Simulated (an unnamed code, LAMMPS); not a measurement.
# Charge trapping in glassy 85GeO2-15Li2O (mol %) (78 atoms), part 2 of 3

Does an extra electron or hole in glassy 85GeO2-15Li2O (mol %) (78 atoms) stay spread out, or do the atoms trap it?

unnamed code; Kohn-Sham DFT, PBEsol, PAW (set soft_2), plane waves.

The cell: 22 Ge, 8 Li and 48 O. The quench rate of 10 K/ps is many orders above laboratory rates. The starting topology of bonds comes from the classical model. Only the Γ point is sampled, in a cell whose shortest periodic width is 10 Å.

So far. Step 2 (Single point at the start): The r.m.s. force at the start is 1.2 eV/Å. Step 3 (Relaxation): The relaxation converged after 37 steps, 8.65 eV below its start, with a largest force component of 0.032 eV/Å.

### 4. Single point at the relaxed geometry

The electronic structure is read at the final geometry, in a run of its own.

input.yaml

```yaml
crystal:
  lattice:
    - [10.44639, 0.0, 0.0]
    - [0.0, 10.44639, 0.0]
    - [0.0, 0.0, 10.44639]
  atoms:
    - { symbol: Ge, position: [0.09753, 0.98158, 0.27243] }
    - { symbol: Ge, position: [0.04087, 0.01415, 0.66523] }
    - { symbol: Ge, position: [0.30037, 0.68995, 0.75175] }
    - { symbol: Ge, position: [0.44975, 0.98722, 0.73841] }
    - { symbol: Ge, position: [0.2269, 0.549, 0.46073] }
    - { symbol: Ge, position: [0.79641, 0.07942, 0.32271] }
    [... 66 atom lines left out ...]
    - { symbol: O, position: [0.09991, 0.81482, 0.28413] }
    - { symbol: O, position: [0.69199, 0.78589, 0.53256] }
    - { symbol: O, position: [0.51894, 0.33674, 0.59398] }
    - { symbol: O, position: [0.38465, 0.65291, 0.09866] }
    - { symbol: O, position: [0.07428, 0.97297, 0.82724] }
    - { symbol: O, position: [0.73325, 0.95303, 0.23242] }
kpoints:
  mp_grid: { grid: [1, 1, 1] }
hamiltonian:
  xc: pbesol
scf:
  occupations: { method: fixed }
output:
  forces: true
  stress: true
  populations: intrinsic
  dos:
    method: { smearing: { sigma: 0.1 } }
    de: 0.1
    projected: { site_lists: { Ge: [Ge], Li: [Li], O: [O] } }
  eigenvalues: true
  write_density: true
  write_potential: true
  volumetric_format: npy
```

Run with:

```
> dft run input.yaml --threads 4 --pin off --max-ram 8192MiB --backend cpu --events-out ev --progress --plain --runs-dir out
```

Numbers of over 12 decimals in the logs are rounded to 6 here.

Log:

```text
[...]
Crystal: 78 atoms, lattice volume = 1139.984 Å³
Basis set: ecut = 420 eV, 22143 PW (Γ), exchange–correlation on 144×144×144 points (8 copies of the dense FFT grid, shifted against one another)
Bands: 388, of which v1, the nominal top of the filled ones, is band 310 counted from 1 (309 counted from 0)
Symmetry: 1 space group operations
[...]
k-points: 1
[...]
SCF iter   1: F=—  HF=-122128.939977 eV  |F-HF|=—  |Δ(HF+E_count)|=         —  Δρ=1.22e-2  dr2=1.35e0  ethr=1.77e-3  ⟨swp⟩=5.0  Hψ=1384  notcnv=0  defer=76
[...]
SCF iter  10: F=-122128.565641 eV  HF=-122128.565641 eV  |F-HF|=2.47e-8  |Δ(HF+E_count)|=   1.93e-7  Δρ=2.91e-6  dr2=9.07e-8  ethr=1.61e-11  ⟨swp⟩=16.0  Hψ=2919  notcnv=0
SCF 1 converged in 10 iterations: F = -122128.565641 eV  dr2 = 9.07e-8
[...]
WARN: The input density's exchange-correlation potential varies sharply where the density is thin. Do not read a vacuum level from v_tot or v_xc, or from such a field of the output density. On a cell that repeats whose density bears no net charge and no dipole along the vacuum's axis use v_es (v_loc + v_h of the components); [...]
SCF converged after 10 iterations
Free energy (F): -122128.565641 eV
[...]
Internal energy: -122128.565641 eV  (E = F + TS)
E sigma→0 (E₀):  -122128.565641 eV
Fermi energy:    3.124400 eV
[...]
--- Forces (eV/Å), atoms counted from 1 ---
  atom   1  Ge    -0.00353956     0.00886042    -0.00445668
  atom   2  Ge     0.00246552    -0.00317122     0.00482289
  atom   3  Ge     0.01066711     0.00329684     0.01610402
  atom   4  Ge    -0.00928439    -0.00609234     0.00129577
  atom   5  Ge    -0.00500155     0.00709942     0.00086987
  atom   6  Ge    -0.00176958     0.00150414     0.00068773
  atom   7  Ge     0.01051144    -0.00569857     0.00037379
  atom   8  Ge    -0.00051753    -0.00478690     0.02298054
  atom   9  Ge     0.00488150    -0.01752022    -0.00517220
  atom  10  Ge     0.00252897    -0.00325395     0.03133374
  atom  11  Ge     0.00441946     0.01507444    -0.00191765
  atom  12  Ge    -0.00553471     0.01076033     0.00932662
  atom  13  Ge     0.00070271    -0.00127172    -0.00564798
  atom  14  Ge    -0.01100115    -0.00276559    -0.00284775
[...]
atom  77  O      0.00219768     0.00008601    -0.00666072
  atom  78  O      0.00242143     0.00268891    -0.00407409
  max |Σ_I F_I| component: 1.03e-4 eV/Å
--- Stress (GPa, compression-positive) ---
       -4.493182      -1.606922       0.622433
       -1.606921      -3.911391       0.181753
        0.622433       0.181755      -4.704569
  P = ⅓ Tr σ = -4.3697 GPa (-43.697 kbar)
--- Band table (eV) ---
[...]
--- intrinsic populations: 78 sites ---
  site symbol       q [e]
     0     Ge     12.4828
     1     Ge     12.4481
     2     Ge     12.4748
[...]
77      O      6.7841
  spilling = -0.000000 (of n_electrons = 620.000000)
```

It took 10 s on 4 threads of Intel Xeon Platinum 8488C (Sapphire Rapids), shared host; peak memory 1.6 GiB.

The program notes that the exchange-correlation potential is rough where the density is thin.

The run gave:

```
free energy                                      : -122128.5656 eV
free energy per atom                             : -1565.7508 eV/atom
SCF cycles                                       : 10
pressure                                         : -4.37 GPa
r.m.s. force component                           : 0.00646 eV/Å
longest force                                    : 0.0316 eV/Å
Fermi energy                                     : 3.124 eV
gap (highest filled to lowest empty level) : 2.024 eV
```

Intrinsic-atomic-orbital charges by element and coordination:

| element | coordination | atoms | mean charge (e) | spread | least | most |
| --- | --- | --- | --- | --- | --- | --- |
| Ge | all | 22 | 1.50 | 0.0365 | 1.43 | 1.55 |
| Ge | 4 | 18 | 1.51 | 0.0322 | 1.45 | 1.55 |
| Ge | 5 | 4 | 1.46 | 0.0226 | 1.43 | 1.49 |
| Li | all | 8 | 0.797 | 0.0264 | 0.768 | 0.862 |
| Li | 2 | 1 | 0.862 | 0 | 0.862 | 0.862 |
| Li | 4 | 7 | 0.788 | 0.011 | 0.768 | 0.807 |
| O | all | 48 | -0.821 | 0.076 | -1.08 | -0.741 |
| O | 2 | 25 | -0.778 | 0.0141 | -0.802 | -0.741 |
| O | 3 | 20 | -0.837 | 0.0435 | -1.01 | -0.790 |
| O | 4 | 3 | -1.07 | 0.0121 | -1.08 | -1.06 |

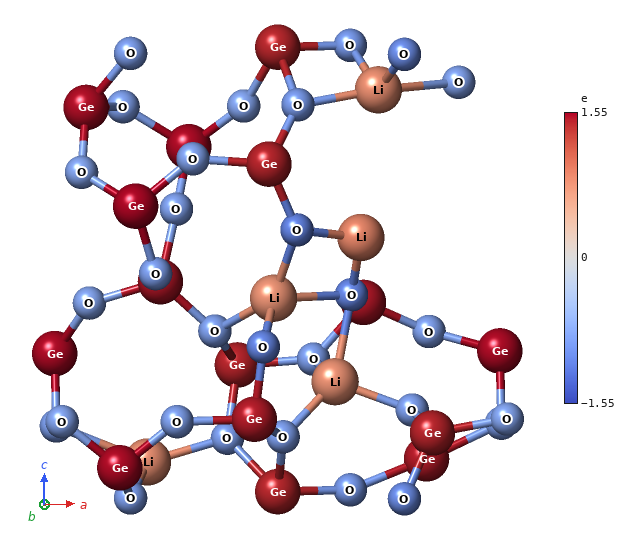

Atoms coloured by intrinsic-atomic-orbital charge. Drawn is a slice 5 Å thick, seen along the normal of the ac plane.

States in the cell by windows of 1 eV, zero at the Fermi level; the larger projections on atomic orbitals stand beside the total:

```csv
from (eV),to (eV),total,O p,Ge p,Ge s
-14,-10,0.0,0.0,0.0,0.0
-10,-9,8.4,4.6,0.3,3.0
-9,-8,9.8,5.5,0.5,3.0
-8,-7,15.6,9.1,1.4,3.7
-7,-6,8.1,5.1,1.0,1.3
-6,-5,22.1,16.1,5.3,0.2
-5,-4,26.3,19.4,5.2,0.4
-4,-3,28.5,22.5,3.5,0.4
-3,-2,54.6,48.4,3.1,0.3
-2,-1,73.7,70.5,1.2,0.2
-1,0,39.9,38.5,0.5,0.1
0,1,1.0,1.0,0.0,0.0
1,2,1.0,0.2,0.0,0.4
2,3,1.0,0.2,0.0,0.4
3,4,6.3,1.8,0.7,2.6
4,5,15.3,4.3,2.2,6.0
```

With fixed occupations the program's Fermi level is the highest filled level; weight inside the gap is the broadening of levels at its edges.

Between -26 and -14 eV lie 316 more states.

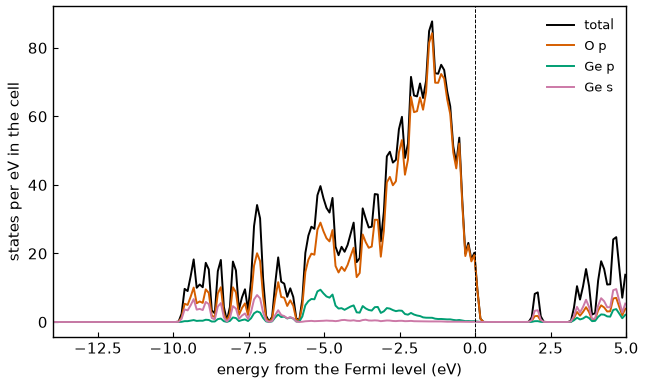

Total and projected density of states, with the broadening of the input.

The levels nearest the highest filled one (over half full), pooled over k-points and spins:

| level less the highest filled one (eV) | occupation |
| --- | --- |
| -0.485 | 2 |
| -0.384 | 2 |
| -0.233 | 2 |
| -0.222 | 2 |
| -0.0555 | 2 |
| 0 | 2 |
| 2.02 | 0 |
| 3.37 | 0 |
| 3.61 | 0 |
| 3.73 | 0 |
| 4.10 | 0 |
| 4.20 | 0 |

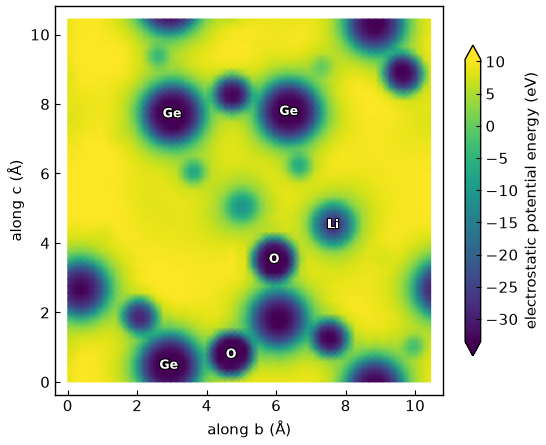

Electrostatic potential energy in the bc plane at fractional x = 0.454, with atoms of Ge and Li and O within 0.2 Å of it. With pseudopotentials it is smooth inside the atoms' cores, unlike the true potential. The map starts off the cell's origin, so that atoms lie inside it.

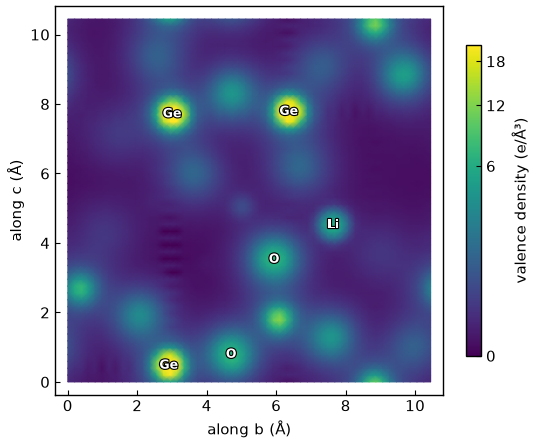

Valence density in the bc plane at fractional x = 0.454, with atoms of Ge and Li and O within 0.2 Å of it. It is the smooth field of the valence electrons, not physical close to the nuclei. The map starts off the cell's origin, so that atoms lie inside it. The colour scale is stretched toward low values.

Between filled and empty levels lie 2.02 eV (at Γ alone); a semilocal functional tends to put such gaps too low. In a disordered cell it changes from sample to sample, and tail or defect levels can set it. Mean intrinsic-atomic-orbital charges: Ge +1.50, Li +0.80, O -0.82 e. The largest share in the top eV of filled states is O p (98 % of the projected weight), and in the lowest eV of empty states Ge s (40 % of the projected weight).

### 5. An extra electron, atoms held

The electron count changes by one with the atoms held: a vertical process, on a uniform background, with spin and a narrow Fermi–Dirac smearing. Its energy against the neutral cell hangs on the program's zero of potential.

input.yaml

```yaml
crystal:
  lattice:
    - [10.44639, 0.0, 0.0]
    - [0.0, 10.44639, 0.0]
    - [0.0, 0.0, 10.44639]
  atoms:
    [... the 78 atom lines of step 4 ...]
total_charge: -1
kpoints:
  mp_grid: { grid: [1, 1, 1] }
hamiltonian:
  xc: pbesol
scf:
  occupations: { method: fermi_dirac, width: 0.01 }
  lower_state_search: "off"
output:
  forces: true
  stress: true
  populations: true
  dos:
    method: { smearing: { sigma: 0.08 } }
    de: 0.1
    projected: { site_lists: { Ge: [Ge], Li: [Li], O: [O] } }
  eigenvalues: true
  write_density: true
  write_potential: true
  volumetric_format: npy
magnetization:
  spin_polarized: true
  initial_magnetization: 1
```

Log:

```text
[...]
Crystal: 78 atoms, lattice volume = 1139.984 Å³
Basis set: ecut = 420 eV, 22143 PW (Γ), exchange–correlation on 144×144×144 points (8 copies of the dense FFT grid, shifted against one another)
Bands: 389, of which v1, the nominal top of the filled ones, is band 311 counted from 1 (310 counted from 0)
Symmetry: 1 space group operations
[...]
k-points: 1
[...]
Starting moments: Σ|m| = 1 μB on 78 of 78 sites
[...]
SCF iter   1: F=—  HF=-122141.867841 eV  |F-HF|=—  |Δ(HF+E_count)|=         —  Δρ=4.24e-2 (↑4.04e-2 ↓4.24e-2)  dr2=5.78e1  dr2_m=2.71e-2  M=1.000 μB ∫|m|=1.047 μB  β_m=1.00  ethr=3.10e-3  ⟨swp⟩=6.0  Hψ=2842  notcnv=0  defer=50
[...]
spin=Collinear: Resta preconditioning applied to the charge; magnetization (m = ρ↑ − ρ↓) channel mixes plain (no charge-response kernel on spin).
SCF iter   2: F=—  HF=-122129.729573 eV  |F-HF|=—  |Δ(HF+E_count)|=         —  Δρ=2.62e-2 (↑2.62e-2 ↓2.62e-2)  dr2=2.06e1  dr2_m=1.28e-3  M=0.861 μB ∫|m|=0.943 μB  β_m=0.30  ethr=3.10e-3  ⟨swp⟩=3.0  Hψ=1516  notcnv=0  defer=144
[...]
SCF iter   8: F=—  HF=-122123.399939 eV  |F-HF|=—  |Δ(HF+E_count)|=   5.64e-3  Δρ=2.15e-4 (↑2.15e-4 ↓1.97e-4)  dr2=1.59e-3  dr2_m=1.73e-4  M=0.800 μB ∫|m|=0.888 μB  β_m=0.30  ethr=8.04e-7  ⟨swp⟩=2.0  Hψ=1250  notcnv=0  defer=145
[...]
spin-set hold released at iteration 8 (site moments contracting): the magnetisation degrees of freedom join the quasi-Newton model from the next iteration; the mixer history was flushed
SCF iter   9: F=—  HF=-122123.401123 eV  |F-HF|=—  |Δ(HF+E_count)|=   1.18e-3  Δρ=1.58e-4 (↑1.58e-4 ↓1.46e-4)  dr2=9.33e-4  dr2_m=9.64e-5  M=0.801 μB ∫|m|=0.890 μB  β_m=0.65  ethr=2.56e-7  ⟨swp⟩=2.0  Hψ=635  notcnv=0  defer=145
SCF iter  10: F=—  HF=-122123.403564 eV  |F-HF|=—  |Δ(HF+E_count)|=   2.44e-3  Δρ=4.02e-5 (↑4.02e-5 ↓3.43e-5)  dr2=1.05e-4  dr2_m=7.91e-7  M=0.804 μB ∫|m|=0.895 μB  β_m=0.75  ethr=1.50e-7  ⟨swp⟩=2.5  Hψ=1267  notcnv=0  defer=145
[...]
SCF iter  15: F=-122123.405262 eV  HF=-122123.405262 eV  |F-HF|=2.38e-8  |Δ(HF+E_count)|=   1.40e-7  Δρ=9.72e-7 (↑9.72e-7 ↓9.26e-7)  dr2=3.72e-8  dr2_m=1.27e-9  M=0.805 μB ∫|m|=0.896 μB  β_m=0.65  ethr=1.61e-11  ⟨swp⟩=15.0  Hψ=5656  notcnv=0
SCF iter  16: F=-122123.405262 eV  HF=-122123.405262 eV  |F-HF|=1.43e-8  |Δ(HF+E_count)|=   3.12e-8  Δρ=3.34e-7 (↑3.26e-7 ↓3.34e-7)  dr2=5.40e-9  dr2_m=4.81e-10  M=0.805 μB ∫|m|=0.896 μB  ethr=5.99e-12  ⟨swp⟩=6.0  Hψ=4266  notcnv=0
SCF 1 converged in 16 iterations: F = -122123.405262 eV  dr2 = 5.40e-9
[...]
SCF converged after 16 iterations
Magnetization: 0.8047 μB (310.9024 up, 310.0976 down)
Absolute magnetization: 0.8604 μB (∫|ρ↑−ρ↓|, with the PAW one-centre terms)
[...]
Per-site moments (μB) at R_I (Å): [(0.00349304, 0.720431), (0.0074522, 0.726587), (0.00675141, 0.719620), (0.00609825, 0.740177), (0.00424288, 0.724138), [...]
Free energy (F): -122123.405262 eV
[...]
Internal energy: -122123.398865 eV  (E = F + TS)
E sigma→0 (E₀):  -122123.402064 eV
Entropy (-TS):   -0.006397 eV (-0.082 meV/atom)
Fermi energy:    5.200055 eV
[...]
Σ components = -122123.405262   (vs F -122123.405262, Δ=0.00e0)
--- Forces (eV/Å), atoms counted from 1 ---
  atom   1  Ge     0.10460823     0.02022876     0.02309042
  atom   2  Ge     0.09286391    -0.02115139    -0.05612344
  atom   3  Ge     0.05323678     0.07438827     0.05645866
  atom   4  Ge    -0.14165207    -0.10296245    -0.06181063
[...]
atom  78  O     -0.02431129    -0.02014707     0.01708925
  max |Σ_I F_I| component: 6.41e-5 eV/Å
--- Stress (GPa, compression-positive) ---
       -3.811276      -1.507989       0.525348
       -1.507987      -3.094672       0.135021
        0.525347       0.135023      -3.854375
  P = ⅓ Tr σ = -3.5868 GPa (-35.868 kbar)
--- Band table (eV) ---
[...]
--- Löwdin populations: 78 sites ---
  site symbol       q [e]    m [muB]
     0     Ge     12.4862     0.0146
     1     Ge     12.4644     0.0281
     2     Ge     12.4871     0.0248
[...]
77      O      6.7267     0.0036
  spilling = 0.005557 (of n_electrons = 621.000000)
```

Elapsed: 26 s, on 4 threads; peak memory 2.5 GiB; 1.7 min of CPU time.

An extra electron, atoms held: the energy stands 5.16 eV above that of the reference, with a moment of 0.80 μB.

The levels nearest the highest filled one (over half full), pooled over k-points and spins:

| level less the highest filled one (eV) | occupation |
| --- | --- |
| -2.14 | 1 |
| -1.96 | 1 |
| -1.94 | 1 |
| 0 | 0.902 |
| 0.0445 | 0.098 |
| 1.37 | 0 |
| 1.41 | 0 |
| 1.60 | 0 |

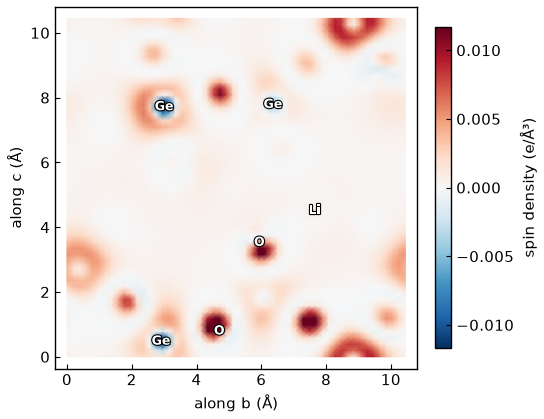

Spin density in the bc plane at fractional x = 0.454, with atoms of Ge and Li and O within 0.2 Å of it. The map starts off the cell's origin, so that atoms lie inside it.

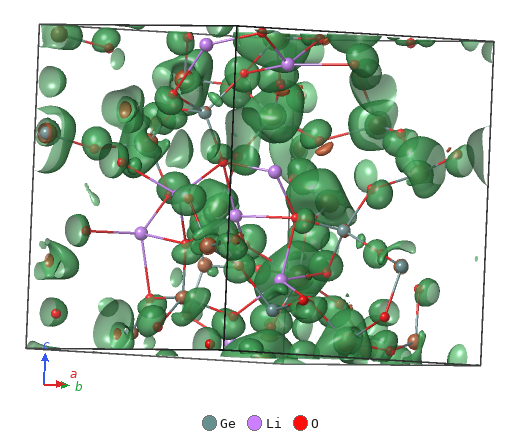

Surfaces of spin density = ±0.0026 e/Å³, which hold about 50 % of the integral of its size. The two colours are the two signs. Bonds to atoms that aren't drawn are left out.

### 6. An extra electron, atoms relaxed

The atoms now respond to the charge; the energy gained comes from screening by the atoms, from trapping if the charge localises, and from any strain left in the reference.

input.yaml, the sections that differ from step 5:

```yaml
output:
  forces: true
relax:
  f_tol: 0.05
  max_steps: 90
# crystal, total_charge, kpoints, hamiltonian, scf, magnetization: as in step 5
```

Log:

```text
[...]
Crystal: 78 atoms, lattice volume = 1139.984 Å³
Basis set: ecut = 420 eV, 22143 PW (Γ), exchange–correlation on 144×144×144 points (8 copies of the dense FFT grid, shifted against one another)
Bands: 389, of which v1, the nominal top of the filled ones, is band 311 counted from 1 (310 counted from 0)
Symmetry: 1 space group operations
[...]
k-points: 1
[...]
Starting moments: Σ|m| = 1 μB on 78 of 78 sites
[...]
SCF iter   1: F=—  HF=-122141.867841 eV  |F-HF|=—  |Δ(HF+E_count)|=         —  Δρ=4.24e-2 (↑4.04e-2 ↓4.24e-2)  dr2=5.78e1  dr2_m=2.71e-2  M=1.000 μB ∫|m|=1.047 μB  β_m=1.00  ethr=3.10e-3  ⟨swp⟩=6.0  Hψ=2842  notcnv=0  defer=50
[...]
SCF iter   2: F=—  HF=-122129.729569 eV  |F-HF|=—  |Δ(HF+E_count)|=         —  Δρ=2.62e-2 (↑2.62e-2 ↓2.62e-2)  dr2=2.06e1  dr2_m=1.28e-3  M=0.861 μB ∫|m|=0.943 μB  β_m=0.30  ethr=3.10e-3  ⟨swp⟩=3.0  Hψ=1516  notcnv=0  defer=144
[...]
SCF iter   8: F=—  HF=-122123.401402 eV  |F-HF|=—  |Δ(HF+E_count)|=   5.66e-3  Δρ=2.15e-4 (↑2.15e-4 ↓1.98e-4)  dr2=1.59e-3  dr2_m=1.73e-4  M=0.800 μB ∫|m|=0.888 μB  β_m=0.30  ethr=8.02e-7  ⟨swp⟩=2.0  Hψ=1322  notcnv=0  defer=145
[...]
SCF iter  12: F=-122123.405260 eV  HF=-122123.405257 eV  |F-HF|=3.82e-6  |Δ(HF+E_count)|=   3.42e-5  Δρ=8.23e-6 (↑8.23e-6 ↓7.41e-6)  dr2=3.10e-6  dr2_m=1.91e-7  M=0.805 μB ∫|m|=0.897 μB  ethr=1.01e-8  ⟨swp⟩=3.0  Hψ=1728  notcnv=0
SCF 1 converged in 12 iterations: F = -122123.405260 eV  dr2 = 3.10e-6
[...]
relax step   1: F+E_penalty+E_count = -122123.40526033 eV  Δ(F+E_penalty+E_count) = +0.000e0 eV  max|allowed force component| = 2.590e-1 eV/Å  Δτ_max = 0.0000 Å  (12 SCF iters, dr2 threshold 6.25e-5 eV, accepted)
[...]
relax step   2: F+E_penalty+E_count = -122123.42660978 eV  Δ(F+E_penalty+E_count) = -2.135e-2 eV  max|allowed force component| = 1.728e-1 eV/Å  Δτ_max = 0.0166 Å  (8 SCF iters, dr2 threshold 4.19e-6 eV, accepted)
[...]
relax step   3: F+E_penalty+E_count = -122123.43823901 eV  Δ(F+E_penalty+E_count) = -1.163e-2 eV  max|allowed force component| = 6.750e-2 eV/Å  Δτ_max = 0.0148 Å  (11 SCF iters, accepted)
[...]
relax step   4: F+E_penalty+E_count = -122123.44054635 eV  Δ(F+E_penalty+E_count) = -2.307e-3 eV  max|allowed force component| = 4.732e-2 eV/Å  Δτ_max = 0.0083 Å  (9 SCF iters, accepted)
SCF converged after 9 iterations
Magnetization: 0.8525 μB (310.9262 up, 310.0738 down)
Absolute magnetization: 0.9116 μB (∫|ρ↑−ρ↓|, with the PAW one-centre terms)
[...]
Per-site moments (μB) at R_I (Å): [(0.00350532, 0.721794), (0.00775786, 0.727409), (0.00786116, 0.720378), (0.00636171, 0.741097), (0.00442326, 0.722934), [...]
Free energy (F): -122123.440546 eV
[...]
Internal energy: -122123.435282 eV  (E = F + TS)
E sigma→0 (E₀):  -122123.437914 eV
Entropy (-TS):   -0.005265 eV (-0.067 meV/atom)
Fermi energy:    5.133115 eV
[...]
Σ components = -122123.440546   (vs F -122123.440546, Δ=0.00e0)
--- Forces (eV/Å), atoms counted from 1 ---
  atom   1  Ge     0.00502299     0.00125515     0.00892295
  atom   2  Ge     0.00816994     0.00489777    -0.00720093
  atom   3  Ge    -0.00613210    -0.02189310    -0.00075678
  atom   4  Ge     0.04704408     0.04201878     0.02159491
[...]
atom  78  O     -0.00361653    -0.00226866     0.00426991
  max |Σ_I F_I| component: 2.01e-5 eV/Å
--- Relaxed structure (4 steps of the walk, 4 accepted, 0 SCFs on fresh bases) ---
  F+E_penalty+E_count = -122123.44054635 eV   max|allowed force component| = 4.732e-2 eV/Å
  atoms:
    - { symbol: Ge, position: [0.097894, 0.982001, 0.274166] }
    - { symbol: Ge, position: [0.040068, 0.011836, 0.666026] }
    - { symbol: Ge, position: [0.299567, 0.690806, 0.750235] }
    - { symbol: Ge, position: [0.448817, 0.988606, 0.738332] }
[...]
- { symbol: O, position: [0.732314, 0.953784, 0.232102] }
```

Run time: 52 s. Hardware: 4 threads; peak memory 2.5 GiB.

The relaxation converged after 4 steps, 0.0353 eV below its start, with a largest force component of 0.047 eV/Å.

An extra electron, atoms relaxed: the energy stands 5.13 eV above that of the reference, with a moment of 0.85 μB.

(Continued in part 3 of 3.)

[Logs are printed without paths, hosts, clocks, repeated set-up lines and the standing remarks that a program may print on its own settings, such as how far it seeks lower states.]

[Hosts, paths, dates, database ids (printed as entryN), source tags and the programs' standing remarks are cut or masked in the printed files.]
